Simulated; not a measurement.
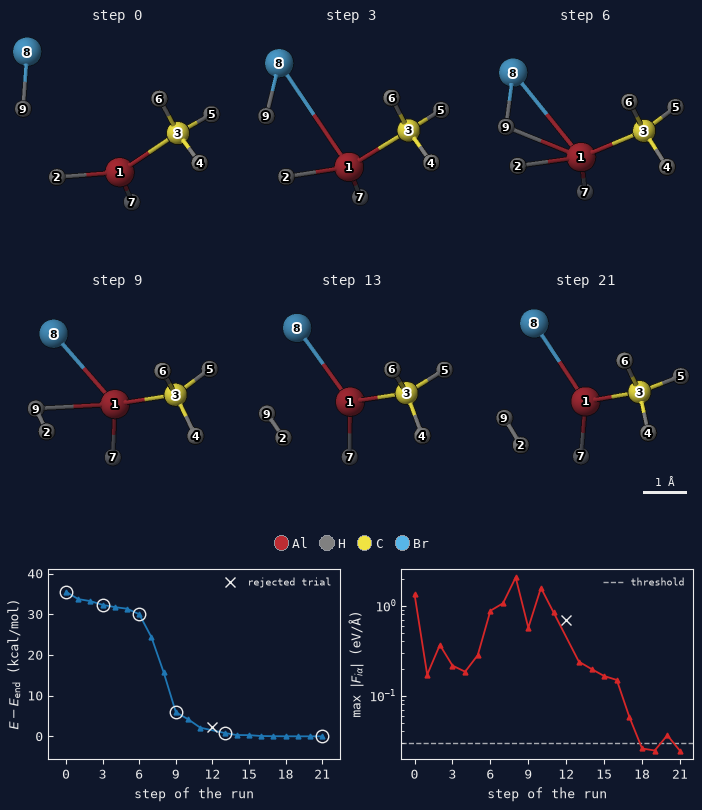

Frames of a relaxation of CH$_{6}$AlBr, marked on the history of the run. The picture is a ball-and-stick view, seen at a tilt.

The run was meant to prepare an end point of a later path (reaction) calculation, from a guessed geometry; whether the relaxed structure still is that end point isn't judged here.

Method: RKS PBE0-D4/def2-SVP. (no spin polarisation; force threshold 0.03 eV/Å; at most 50 steps)

**What happens along the run?**

Over 20 accepted moves (21 points after the start) the energy falls by 35.5 kcal/mol. The largest force component goes from 1.3 to 0.024 eV/Å. The line search rejected the trial step at point 12 of the run, counted from 0. The largest move after the best rigid fit is that of H9, 1.28 Å. Largest moves by element: H 1.28 Å, Br 1.06 Å, Al 0.96 Å, C 0.22 Å. Among the contacts that change: Br8–H9 1.504 → 2.984 Å, Al1–Br8 3.605 → 2.283 Å, H2–H9 1.858 → 0.768 Å, Al1–H2 1.576 → 2.306 Å. New bonds form: Al1–Br8 (3.60 → 2.28 Å), H2–H9 (1.86 → 0.77 Å). Bonds break: Al1–H2 (1.58 → 2.31 Å), Br8–H9 (1.50 → 2.98 Å). Among other motions, groups turn about Al1–C3 by about 55°. The run took 49 s on 2 threads of Arm Neoverse V1, on a shared host, peak memory 0.2 GiB. From step 0 to 3: Br8 moves most (0.50 Å), energy −3.20 kcal/mol. From step 3 to 6: Br8 moves most (0.32 Å), energy −2.30 kcal/mol. From step 6 to 9: Al1 moves most (0.50 Å), energy −24.1 kcal/mol. From step 9 to 13: H9 moves most (0.31 Å), energy −5.09 kcal/mol. From step 13 to 21: H6 moves most (0.27 Å), energy −0.83 kcal/mol.
